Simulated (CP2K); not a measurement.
# NEXAFS of 2-acetylthiazole from linear-response TDDFT, part 2 of 3

Aim: the absorption lines of gas-phase 2-acetylthiazole (C K edge), atom by atom, and how they depend on functional, basis and the core-level correction.

CP2K 2026.2; core excitations of 2-acetylthiazole by linear-response TDDFT with core-valence separation.

So far. Step 2 (Geometry): The optimisation converged. Bond lengths (Å): C1–C2 1.509, C2–O3 1.233, C2–C4 1.482, C4–N5 1.320, C4–S8 1.744, N5–C6 1.366, C6–C7 1.382, C7–S8 1.708, C–H 1.086 to 1.099.

## (4) GW2X correction, C K edge

Level of this step: core excitations by linear-response TDDFT with core-valence separation, all-electron GAPW, PBEh(45%), GW2X correction of the core level (CP2K).

Changed: GW2X switched on. The orbitals of the earlier run with this functional and basis are copied in, so most of the SCF is skipped.

The input, run.inp:

```
&GLOBAL
  PROJECT mol
  RUN_TYPE ENERGY
  PRINT_LEVEL LOW
  PREFERRED_DIAG_LIBRARY SCALAPACK
&END GLOBAL
&FORCE_EVAL
  &DFT
    BASIS_SET_FILE_NAME EMSL_BASIS_SETS
    POTENTIAL_FILE_NAME POTENTIAL
    AUTO_BASIS RI_XAS MEDIUM
    CHARGE 0
    &MGRID
      CUTOFF 300
      REL_CUTOFF 50
      NGRIDS 5
    &END MGRID
    &QS
      METHOD GAPW
    &END QS
    &POISSON
      PERIODIC NONE
      PSOLVER WAVELET
    &END POISSON
    &SCF
      SCF_GUESS RESTART
      EPS_SCF 1.0E-07
      MAX_SCF 60
    &END SCF
    &XC
      &XC_FUNCTIONAL
        &HYB_GGA_XC_PBEH
          _BETA 0.45
        &END HYB_GGA_XC_PBEH
      &END XC_FUNCTIONAL
      &HF
        FRACTION 0.45
        &MEMORY
          MAX_MEMORY 4800
        &END MEMORY
      &END HF
    &END XC
    &XAS_TDP
      &DONOR_STATES
        DEFINE_EXCITED BY_INDEX
        ATOM_LIST 1 2 4 6 7
        STATE_TYPES 1s 1s 1s 1s 1s
        N_SEARCH 12
        LOCALIZE
      &END DONOR_STATES
      TAMM_DANCOFF T
      N_EXCITED 30
      GRID C 150 200
      &KERNEL
        RI_REGION 3
        &XC_FUNCTIONAL
          &HYB_GGA_XC_PBEH
            _BETA 0.45
          &END HYB_GGA_XC_PBEH
        &END XC_FUNCTIONAL
        &EXACT_EXCHANGE
          FRACTION 0.45
        &END EXACT_EXCHANGE
      &END KERNEL
      &GW2X
      &END GW2X
    &END XAS_TDP
    &LOCALIZE
    &END LOCALIZE
  &END DFT
  &SUBSYS
    &CELL
      ABC 15 15 15
      PERIODIC NONE
    &END CELL
    &TOPOLOGY
      &CENTER_COORDINATES
      &END CENTER_COORDINATES
    &END TOPOLOGY
    &COORD
      C    -2.262330    0.352724    0.396735
      C    -1.223789   -0.740543    0.449516
      O    -1.471790   -1.895556    0.801202
      C     0.156871   -0.373609    0.056929
      N     0.551152    0.821722   -0.339982
      C     1.888124    0.814844   -0.620141
      C     2.523936   -0.398161   -0.436145
      S     1.415939   -1.579254    0.106875
      H    -3.234277   -0.055335    0.689391
      H    -1.976293    1.176547    1.065912
      H    -2.311428    0.783224   -0.613027
      H     2.371950    1.727752   -0.962089
      H     3.571937   -0.634354   -0.595178
    &END COORD
    &KIND C
      BASIS_SET aug-cc-pVDZ
      POTENTIAL ALL
    &END KIND
    &KIND O
      BASIS_SET aug-cc-pVDZ
      POTENTIAL ALL
    &END KIND
    &KIND N
      BASIS_SET aug-cc-pVDZ
      POTENTIAL ALL
    &END KIND
    &KIND S
      BASIS_SET aug-cc-pVDZ
      POTENTIAL ALL
    &END KIND
    &KIND H
      BASIS_SET aug-cc-pVDZ
      POTENTIAL ALL
    &END KIND
  &END SUBSYS
&END FORCE_EVAL
```

Started as:

```bash
OMP_NUM_THREADS=2 cp2k.psmp -i run.inp -o run.out
```

Numbers of over 12 decimals in the logs are rounded to 6 here.

The log of the run:

```text
 [... SCF ...]
 Total energy:                                              -721.283907
 [...]
  # Start of calculations for donor state of type 1s for atom   4 of kind C
    The following localized MO(s) have been associated with the donor state(s)
    based on the overlap with the components of a minimal STO basis:
                                             Spin   MO index     overlap(sum)
                                                1          5          0.99035
    The next best overlap for spin 1 is 0.00000 for MO with index    1
    Mulliken population analysis retricted to the associated MO(s) yields:
                                                  Spin  MO index     charge
                                                     1         5      0.990
    - GW2X correction for donor MO with spin  1 and MO index    5:
                             iteration                convergence (eV)
                                     1                       11.637085
                                     2                        2.562798
                                     3                        0.045862
                                     4                        0.000013
      Final GW2X shift for this donor MO (eV):   4.859580
    Calculations done:
    First singlet XAS excitation energy (eV):                286.664225
    Ionization potentials for XPS (GW2X):                    293.042382
  # Start of calculations for donor state of type 1s for atom   6 of kind C
    The following localized MO(s) have been associated with the donor state(s)
    based on the overlap with the components of a minimal STO basis:
                                             Spin   MO index     overlap(sum)
                                                1          7          0.98984
    The next best overlap for spin 1 is 0.00000 for MO with index    1
    Mulliken population analysis retricted to the associated MO(s) yields:
                                                  Spin  MO index     charge
                                                     1         7      0.989
    - GW2X correction for donor MO with spin  1 and MO index    7:
                             iteration                convergence (eV)
[...]
Final GW2X shift for this donor MO (eV):   5.537432
    Calculations done:
    First singlet XAS excitation energy (eV):                287.862166
    Ionization potentials for XPS (GW2X):                    292.903669
  # Computing the RI 3-center Exchange integrals for batch    2(/   3) of 1 atoms of kind: C
  # Start of calculations for donor state of type 1s for atom   7 of kind C
    The following localized MO(s) have been associated with the donor state(s)
    based on the overlap with the components of a minimal STO basis:
                                             Spin   MO index     overlap(sum)
[...]
The next best overlap for spin 1 is 0.00000 for MO with index    1
    Mulliken population analysis retricted to the associated MO(s) yields:
                                                  Spin  MO index     charge
[...]
- GW2X correction for donor MO with spin  1 and MO index    6:
                             iteration                convergence (eV)
[...]
Final GW2X shift for this donor MO (eV):   5.143868
    Calculations done:
    First singlet XAS excitation energy (eV):                286.635598
    Ionization potentials for XPS (GW2X):                    292.622977
  # Computing the RI 3-center Exchange integrals for batch    3(/   3) of 2 atoms of kind: C
  # Start of calculations for donor state of type 1s for atom   1 of kind C
    The following localized MO(s) have been associated with the donor state(s)
    based on the overlap with the components of a minimal STO basis:
                                             Spin   MO index     overlap(sum)
[...]
The next best overlap for spin 1 is 0.00000 for MO with index    1
    Mulliken population analysis retricted to the associated MO(s) yields:
                                                  Spin  MO index     charge
[...]
- GW2X correction for donor MO with spin  1 and MO index    8:
                             iteration                convergence (eV)
[...]
Final GW2X shift for this donor MO (eV):   6.374194
    Calculations done:
    First singlet XAS excitation energy (eV):                288.188707
    Ionization potentials for XPS (GW2X):                    292.508980
  # Start of calculations for donor state of type 1s for atom   2 of kind C
    The following localized MO(s) have been associated with the donor state(s)
    based on the overlap with the components of a minimal STO basis:
                                             Spin   MO index     overlap(sum)
                                                1          4          0.99187
    The next best overlap for spin 1 is 0.00000 for MO with index    1
    Mulliken population analysis retricted to the associated MO(s) yields:
                                                  Spin  MO index     charge
                                                     1         4      0.992
    - GW2X correction for donor MO with spin  1 and MO index    4:
                             iteration                convergence (eV)
[...]
3                        0.014040
                                     4                        0.000001
      Final GW2X shift for this donor MO (eV):   6.255731
    Calculations done:
    First singlet XAS excitation energy (eV):                288.040341
    Ionization potentials for XPS (GW2X):                    295.289212
  !===========================================================================!
  !     End of TDDFPT driven X-rays absorption spectroscopy calculations      !
  !===========================================================================!
 ENERGY| Total FORCE_EVAL ( QS ) energy [hartree]           -719.100270
```

Run time: 75 s. Hardware: 2 threads of Arm Neoverse V1, shared host; peak memory 3.5 GiB; 2.2 min of CPU time.

The closing ENERGY line (-719.100 Ha) differs from the SCF total energy (-721.284 Ha); it is printed after the GW2X step and isn't used here.

Against PBEh(45%) in aug-cc-pVDZ, the leading lines move by +6.37 eV (C1, to 290.97), +6.25 eV (C2, to 288.04), +4.85 eV (C4, to 286.66), +5.54 eV (C6, to 287.86) and +5.15 eV (C7, to 286.64).

```tsv
atom	GW2X shift (eV)	core ionisation energy (eV)	leading line (eV)	term value (eV)
C1	6.37	292.51	290.97	1.54
C2	6.26	295.29	288.04	7.25
C4	4.86	293.04	286.66	6.38
C6	5.54	292.90	287.86	5.04
C7	5.14	292.62	286.64	5.98
```

## (5) Another basis, C K edge

Changed: basis from aug-cc-pVDZ to pc-2.

The input, run.inp:

```
&GLOBAL
  PROJECT mol
  RUN_TYPE ENERGY
  PRINT_LEVEL LOW
  PREFERRED_DIAG_LIBRARY SCALAPACK
&END GLOBAL
&FORCE_EVAL
  &DFT
    BASIS_SET_FILE_NAME EMSL_BASIS_SETS
    POTENTIAL_FILE_NAME POTENTIAL
    AUTO_BASIS RI_XAS MEDIUM
    CHARGE 0
    &MGRID
      CUTOFF 300
      REL_CUTOFF 50
      NGRIDS 5
    &END MGRID
    &QS
      METHOD GAPW
    &END QS
    &POISSON
      PERIODIC NONE
      PSOLVER WAVELET
    &END POISSON
    &SCF
      SCF_GUESS ATOMIC
      EPS_SCF 1.0E-07
      MAX_SCF 60
    &END SCF
    &XC
      &XC_FUNCTIONAL
        &HYB_GGA_XC_PBEH
          _BETA 0.45
        &END HYB_GGA_XC_PBEH
      &END XC_FUNCTIONAL
      &HF
        FRACTION 0.45
        &MEMORY
          MAX_MEMORY 4800
        &END MEMORY
      &END HF
    &END XC
    &XAS_TDP
      &DONOR_STATES
        DEFINE_EXCITED BY_INDEX
        ATOM_LIST 1 2 4 6 7
        STATE_TYPES 1s 1s 1s 1s 1s
        N_SEARCH 12
        LOCALIZE
      &END DONOR_STATES
      TAMM_DANCOFF T
      N_EXCITED 30
      GRID C 150 200
      &KERNEL
        RI_REGION 3
        &XC_FUNCTIONAL
          &HYB_GGA_XC_PBEH
            _BETA 0.45
          &END HYB_GGA_XC_PBEH
        &END XC_FUNCTIONAL
        &EXACT_EXCHANGE
          FRACTION 0.45
        &END EXACT_EXCHANGE
      &END KERNEL
    &END XAS_TDP
    &LOCALIZE
    &END LOCALIZE
  &END DFT
  &SUBSYS
    &CELL
      ABC 15 15 15
      PERIODIC NONE
    &END CELL
    &TOPOLOGY
      &CENTER_COORDINATES
      &END CENTER_COORDINATES
    &END TOPOLOGY
    &COORD
      C    -2.262330    0.352724    0.396735
      C    -1.223789   -0.740543    0.449516
      O    -1.471790   -1.895556    0.801202
      C     0.156871   -0.373609    0.056929
      N     0.551152    0.821722   -0.339982
      C     1.888124    0.814844   -0.620141
      C     2.523936   -0.398161   -0.436145
      S     1.415939   -1.579254    0.106875
      H    -3.234277   -0.055335    0.689391
      H    -1.976293    1.176547    1.065912
      H    -2.311428    0.783224   -0.613027
      H     2.371950    1.727752   -0.962089
      H     3.571937   -0.634354   -0.595178
    &END COORD
    &KIND C
      BASIS_SET pc-2
      POTENTIAL ALL
    &END KIND
    &KIND O
      BASIS_SET pc-2
      POTENTIAL ALL
    &END KIND
    &KIND N
      BASIS_SET pc-2
      POTENTIAL ALL
    &END KIND
    &KIND S
      BASIS_SET pc-2
      POTENTIAL ALL
    &END KIND
    &KIND H
      BASIS_SET pc-2
      POTENTIAL ALL
    &END KIND
  &END SUBSYS
&END FORCE_EVAL
```

The log of the run:

```text
 [... SCF ...]
 Total energy:                                              -721.373244
 [...]
  # Start of calculations for donor state of type 1s for atom   4 of kind C
    The following localized MO(s) have been associated with the donor state(s)
    based on the overlap with the components of a minimal STO basis:
                                             Spin   MO index     overlap(sum)
                                                1          5          0.99884
[...]
Mulliken population analysis retricted to the associated MO(s) yields:
                                                  Spin  MO index     charge
                                                     1         4      0.999
    Calculations done:
    First singlet XAS excitation energy (eV):                281.489871
  !===========================================================================!
  !     End of TDDFPT driven X-rays absorption spectroscopy calculations      !
  !===========================================================================!
 ENERGY| Total FORCE_EVAL ( QS ) energy [hartree]           -721.373244
```

The job ended after 3.9 min (2 threads; peak memory 5.4 GiB; 7.1 min of CPU time).

Against PBEh(45%) in aug-cc-pVDZ, the leading lines move by -0.27 eV (C1, to 284.33), -0.30 eV (C2, to 281.49), -0.29 eV (C4, to 281.52), -0.31 eV (C6, to 282.01) and -0.30 eV (C7, to 281.19); the strength of C1's goes from 0.0137 to 0.0116. The next line of C1 over the strength cut lies 0.56 eV higher, against 0.32.

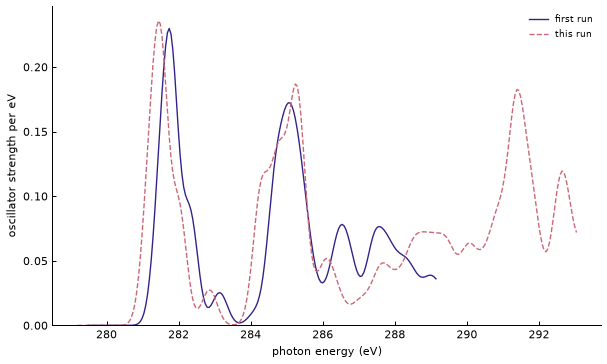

This run beside the first.

(Continued in part 3 of 3.)

[Banner, clock and machine lines of the logs are left out without a mark of their own.]

[Logs are printed without paths, hosts, clocks, repeated set-up lines and the standing remarks that a program may print on its own settings, such as how far it seeks lower states.]

[Hosts, paths, dates, database ids (printed as entryN), source tags and the programs' standing remarks are cut or masked in the printed files.]
